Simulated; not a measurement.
# Single-point calculation, with input and output: RhCl3

System: RhCl3 (Pm-3m, 4 atoms in the cell).
Method: DFT PBE, scalar-relativistic, plane waves, PAW, no spin polarisation.

The structure was built on a prototype by a generator; it need not be a known phase. It belongs to a series of runs on one base structure; here: volume × 1.040.

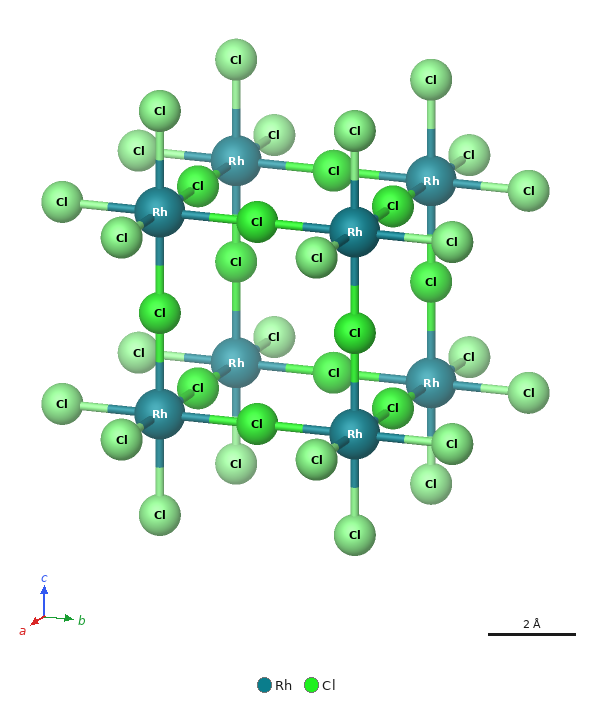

Fig. 1: The input geometry (ball-and-stick view of the cell of the calculation, seen slightly off an axis; neighbours outside the cell are drawn fainter). An atom can appear more than once, as a periodic image.

**Input file**
```yaml
crystal:
  lattice:
    - [4.8399704797, 0.0, 0.0]
    - [0.0, 4.8399704797, 0.0]
    - [0.0, 0.0, 4.8399704797]
  atoms:
    - { symbol: Rh, position: [0.0, 0.0, 0.0] }
    - { symbol: Cl, position: [0.5, 0.0, 0.0] }
    - { symbol: Cl, position: [0.0, 0.0, 0.5] }
    - { symbol: Cl, position: [0.0, 0.5, 0.0] }
basis:
  ecutwfc: 420
  ecutrho_ratio: 4
kpoints:
  mp_grid: { grid: [8, 8, 8] }
hamiltonian:
  xc: pbe
scf:
  occupations: { method: gaussian, width: 0.05 }
output:
  forces: true
  stress: true
  eigenvalues: true
  write_density: true
  write_potential: true
  elf: true
  volumetric_format: npy
```

Launched with:
```bash
dft run input.yaml --threads 2 --pin off --max-ram 2662MiB --backend cpu --events-out ev --progress --plain --runs-dir out
```

**What the program printed**
```
Engine: dft, aarch64-unknown-linux-gnu
Pseudopotentials: kind: paw
Pseudopotential: Rh, paw, valence charge 17, recommended cutoff 420 eV (normal), Rh.paw
Pseudopotential: Cl, paw, valence charge 7, recommended cutoff 420 eV (normal), Cl.paw
Functional definition: PBE
  parameter kappa = 0.804
  parameter beta = 0.06672455060314922
  exchange = pbe_x(kappa = kappa, mu = beta*pi^2/3)
  correlation = pbe_c(beta = beta)
Crystal: 4 atoms, lattice volume = 113.378 Å³
Basis set: ecut = 420 eV, 2205 PW (Γ), exchange–correlation on 72×72×72 points (8 copies of the dense FFT grid, shifted against one another)
Bands: 23, of which v1, the nominal top of the filled ones, is band 19 counted from 1 (18 counted from 0)
Symmetry: 48 space group operations
Space group: Pm-3m (ITA 221), of the structure as read, at distance tolerance 4.8e-5 Å
k-points: 35 of 512
Non-local potential: Rh, projectors of the file, l = 0: 3, l = 1: 2, l = 2: 2, l = 3: 1
Non-local potential: Cl, projectors of the file, l = 0: 2, l = 1: 2, l = 2: 2
PAW form: soft (Blöchl's): semilocal exchange-correlation on the pseudo side does not see the compensation charge
PAW one-centre angular grid: Rh, 590 points (default); XC on 64 Gauss nodes
PAW one-centre angular grid: Cl, 110 points (default); XC on 64 Gauss nodes
Initial density: superposition of atomic densities (neutral atoms: chi_scale 0, normalization atom), corrected by the library's trained network
Initial wavefunctions: pseudopotential atomic-orbital guess
Functional: x = pbe(κ = 0.804, μ = 0.2195149727645171), c = pbe(β = 0.06672455060314922)
SCF iter   1: F=—  HF=-9642.102535 eV  |F-HF|=—  |Δ(HF+E_count)|=         —  Δρ=8.60e-3  dr2=1.45e-1  ethr=1.77e-3  ⟨swp⟩=6.6  Hψ=3959  notcnv=0
preconditioner: auto → LDOS  [metal: Δε(μ)=0.001 eV  Ē_g=9.245 eV  σ=0.050 eV  W_gap=0.01  n_scr=26 (ndim 8)  ℏωp=19.1 eV  f_vac=0.233  D(μ)=17.27/eV (n_scr^D=256)  β→1.0]
SCF iter   2: F=—  HF=-9642.093849 eV  |F-HF|=—  |Δ(HF+E_count)|=   8.69e-3  Δρ=7.68e-3  dr2=1.11e-1  ethr=3.81e-4  ⟨swp⟩=2.5  Hψ=1181  notcnv=0
SCF iter   3: F=—  HF=-9642.089029 eV  |F-HF|=—  |Δ(HF+E_count)|=   4.82e-3  Δρ=5.50e-3  dr2=6.75e-2  ethr=2.93e-4  ⟨swp⟩=1.9  Hψ=859  notcnv=0
SCF iter   4: F=—  HF=-9642.084987 eV  |F-HF|=—  |Δ(HF+E_count)|=   4.04e-3  Δρ=3.53e-3  dr2=2.15e-2  ethr=1.78e-4  ⟨swp⟩=2.0  Hψ=860  notcnv=0
SCF iter   5: F=—  HF=-9642.082899 eV  |F-HF|=—  |Δ(HF+E_count)|=   2.09e-3  Δρ=6.66e-4  dr2=1.11e-3  ethr=5.66e-5  ⟨swp⟩=2.5  Hψ=1146  notcnv=0
SCF iter   6: F=—  HF=-9642.082884 eV  |F-HF|=—  |Δ(HF+E_count)|=   1.50e-5  Δρ=2.46e-4  dr2=6.95e-5  ethr=2.93e-6  ⟨swp⟩=2.4  Hψ=1384  notcnv=0
SCF iter   7: F=—  HF=-9642.082919 eV  |F-HF|=—  |Δ(HF+E_count)|=   3.58e-5  Δρ=2.91e-5  dr2=1.11e-6  ethr=1.83e-7  ⟨swp⟩=2.2  Hψ=1377  notcnv=0
SCF iter   8: F=-9642.082920 eV  HF=-9642.082920 eV  |F-HF|=5.11e-10  |Δ(HF+E_count)|=   8.05e-7  Δρ=5.40e-6  dr2=3.39e-8  ethr=2.63e-10  ⟨swp⟩=8.5  Hψ=6345  notcnv=0
SCF 1 converged in 8 iterations: F = -9642.082920 eV  dr2 = 3.39e-8
  greatest PAW one-centre occupation: 1.000 electrons in one spin orbital (limit 2), on the Rh atom at site 0 (counted from 0), in its partial waves of l = 0
WARN: The input density's exchange-correlation potential varies sharply where the density is thin. Do not read a vacuum level from v_tot or v_xc, or from such a field of the output density. On a cell that repeats whose density bears no net charge and no dipole along the vacuum's axis use v_es (v_loc + v_h of the components); under efield.dipole_correction with no amplitude use v_es + v_field, which holds any external_charges[].barrier, or the levels of the report's work_function block, which leave it out; under a non-zero efield.amplitude the vacuum is tilted and has no level; on a cell that repeats and bears such a dipole with no correction it is tilted too, and efield.dipole_correction with no amplitude gives each side of its ramp a level where efield: is served; in a cell that repeats whose density bears a net charge (total_charge, or a fill off its count) it is curved and has none; of a slab under crystal.periodic whose density bears no net charge use v_es, which has a level on each side, short of where the two are joined; of another it falls or rises all the way out and has none; of a slab beside external_charges read slab_vacuum_level instead, which it has where they leave it neutral. The grid or the basis barely resolves most such structure, and the values can differ between equally converged runs; as a rule a tighter scf.convergence.dr2_threshold does not remove it. Where the density itself ripples (under the LDA too) a higher basis.ecutwfc lessens it. The files hold the spikes' plane waves up to the density's cutoff. Files: v_tot and the like, and their columns of v_z.tsv (output.write_potential); v_xc and the like, and their columns of v_comp_z.tsv (output.write_potential_components); where files of the output density stand in their place, no point of their own thin density is over the threshold below, and this is of outcome.potential() and, of a run that writes arrays (npy), the arrays of these names. Measured: with its Gaussian average of σ = 0.25 Å subtracted twice, the exchange-correlation potential is over 0.1 eV at 135 of the grid points where the equally averaged density (valence and model cores) is under 1e-3 e/Å³, and 1.07 eV at the most among them, at an averaged density of 6.9e-4 e/Å³. See output.write_potential in the manual, Limitations
SCF converged after 8 iterations
Free energy (F): -9642.082920 eV
Harris-Foulkes:  -9642.082920 eV  (|F-HF|=5.11e-10)
Internal energy: -9642.061581 eV  (E = F + TS)
E sigma→0 (E₀):  -9642.072251 eV
Entropy (-TS):   -0.021339 eV (-5.335 meV/atom)
Fermi energy:    2.182391 eV
--- Per-component energies (eV) ---
  E_band       = -489.973994
  E_kinetic    = 1050.223149
  E_local      = -4586.558337  (includes V_loc(G=0)·N_el)
  E_nonlocal   = 442.629535
  E_hartree    = 1752.091609
  E_xc         = -538.269487
  E_vxc        = -637.894417  (∫ρ·V_xc dr)
  E_paw        = -5565.299550  (= ΣΔE_a)
  E_vpaw       = -262.550036  (= ΣTr[D̂ρ^β])
  E_aug_tail   = 0.001187  (compensation charges beyond the density's cutoff)
  E_ewald      = -2196.879688
  E_smearing   = -0.021339  (= −TS)
  E_closure    = -0.000000  (closes the sum)
  Σ components = -9642.082920   (vs F -9642.082920, Δ=0.00e0)
--- Forces (eV/Å), atoms counted from 1 ---
  atom   1  Rh    -0.00000000     0.00000000     0.00000000
  atom   2  Cl    -0.00000000    -0.00000000    -0.00000000
  atom   3  Cl     0.00000000     0.00000000    -0.00000000
  atom   4  Cl     0.00000000    -0.00000000     0.00000000
  max |Σ_I F_I| component: 3.62e-30 eV/Å
--- Stress (GPa, compression-positive) ---
       -1.856235      -0.000000       0.000000
        0.000000      -1.856235       0.000000
        0.000000       0.000000      -1.856235
  P = ⅓ Tr σ = -1.8562 GPa (-18.562 kbar)
--- Band table (eV; the first three rows and the last of 35) ---
  k-point 0: bands = ["-76.1600", "-44.0392", "-44.0392", "-44.0392", "-12.5736", "-11.7678", "-11.7678", "-1.5224", "-1.5224", "-1.5224", "0.4586", "0.4586", "0.4586", "0.9022", "0.9022", "0.9022", "1.0615", "1.0615", "1.0615", "1.0881", "1.0881", "6.9160", "8.4312"]
  k-point 1: bands = ["-76.1600", "-44.0393", "-44.0392", "-44.0392", "-12.5402", "-11.7723", "-11.7667", "-1.8215", "-1.4991", "-1.4991", "0.1523", "0.1523", "0.4598", "0.5708", "0.8771", "0.9847", "0.9847", "1.0885", "1.3069", "1.3069", "1.8042", "7.2024", "8.6003"]
  k-point 2: bands = ["-76.1600", "-44.0396", "-44.0392", "-44.0392", "-12.4551", "-11.7863", "-11.7640", "-2.4225", "-1.4308", "-1.4308", "-0.2535", "-0.2535", "0.2972", "0.4625", "0.8176", "0.9982", "0.9982", "1.0892", "1.7422", "1.7422", "2.4676", "8.0567", "9.0689"]
  k-point 34: bands = ["-76.1600", "-44.0400", "-44.0400", "-44.0400", "-11.7916", "-11.7916", "-11.7916", "-3.6208", "-2.9024", "-2.9024", "-1.6081", "-1.6081", "-1.6081", "1.7128", "1.7128", "1.7128", "2.2720", "2.2720", "2.2720", "5.4784", "5.4784", "9.2948", "10.0284"]
```

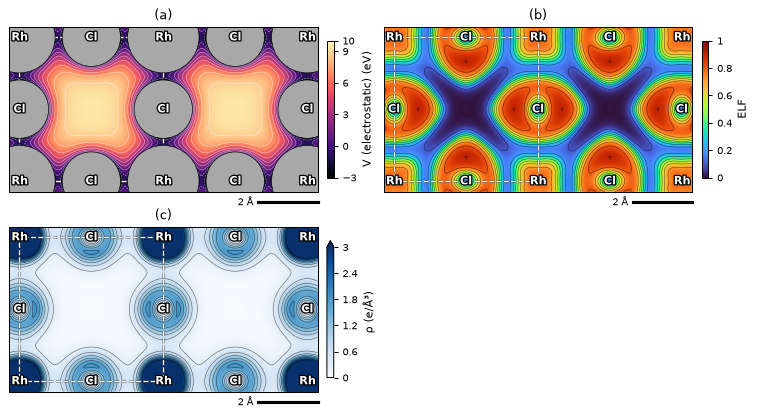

Fig. 2: (a) electrostatic potential (local pseudopotential plus Hartree) felt by an electron; (b) ELF; (c) valence charge density (pseudo) on the (001) plane of the conventional cell. Grey discs, where drawn, cover atomic cores. Rh–Cl (2.42 Å): the density is about 0.49 e/Å³ at the midpoint; the ELF is about 0.30 at the midpoint; a polar contact without a shared pair, in a metal. Away from the nuclei the density in this plane falls to 0.007 e/Å³ at its lowest. The strong features right at Rh lie inside the PAW spheres (semicore, d or f shells) and say nothing about bonding. Outside the cores the potential energy rises away from the atoms and is highest about 2.2 Å from the nearest atoms; outside the discs it spans about 12 eV, and its zero is arbitrary. In a PAW calculation such maps are meaningful between the atoms, not at the nuclei.

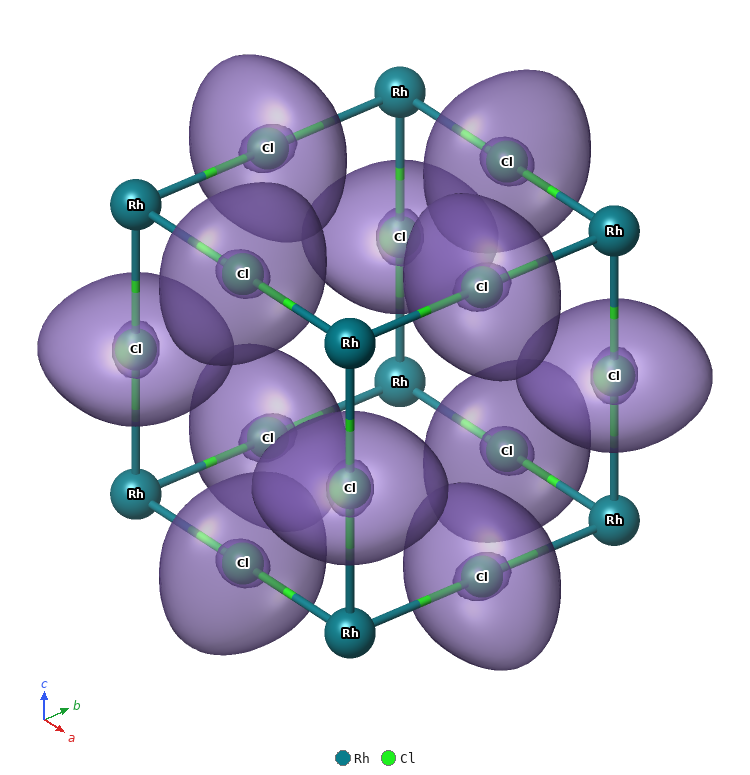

Fig. 3: Isosurface of the ELF at 0.65 (purple), seen at an oblique angle. Core shells and regions of very low density are left out. Sticks mark near contacts. The outline is the cell set on symmetry axes. Along the contacts the grid gives the following. Rh–Cl (2.42 Å): the ELF is about 0.30 at the midpoint; a polar contact without a shared pair, in a metal.

**Results in brief**

| quantity | value |
| --- | --- |
| outcome | converged |
| space group (tolerance 0.01 Å) | Pm-3m (221) |
| electrons treated | 38 |
| free energy | −9642.0829 eV |
| Fermi energy | 2.182 eV |
| gap on the k-point mesh | none (metallic) |
| pressure | −1.86 GPa |
| largest force (length of the vector) | under 0.001 eV/Å |
| hardware | 2 threads of Arm Neoverse V2, 24 GiB of memory available, shared host |
| wall time | 3.1 s (CPU time 6.1 s) |
| peak memory | 0.39 GiB |

**Notes**

Warnings of the run: the exchange-correlation potential is rough where the density is thin.
